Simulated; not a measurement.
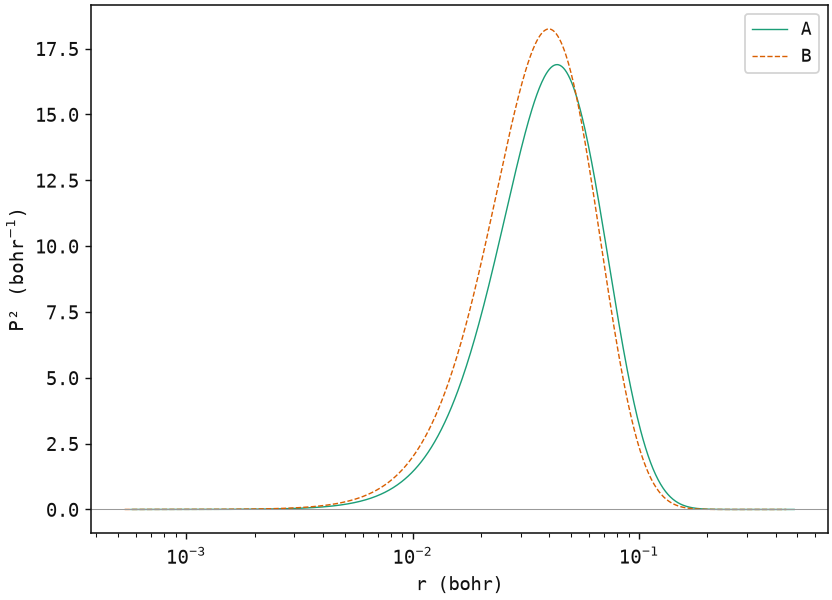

Two nuclei with the same 15 electrons, [Ne] 3s2 3p3 (high spin), were computed: Pu⁷⁹⁺; Ra⁷³⁺. Method: scalar-relativistic Kohn-Sham, PBEsol, spin-polarised, spherical densities, finite nucleus; computed with the in-house radial solver.

The plot shows P² of the 2p down orbital in both runs (large components where relativistic).

Which curve belongs to which run?

A is Ra⁷³⁺ (⟨r⟩ = 0.0557 bohr, eigenvalue −22.49 keV); B is Pu⁷⁹⁺ (⟨r⟩ = 0.0513 bohr, eigenvalue −26.23 keV). The larger nuclear charge pulls the orbital in.

Time and hardware: of two timed runs behind this, the shorter took 0.18 s of wall time and the longer 0.19 s, on one thread (processor not recorded).
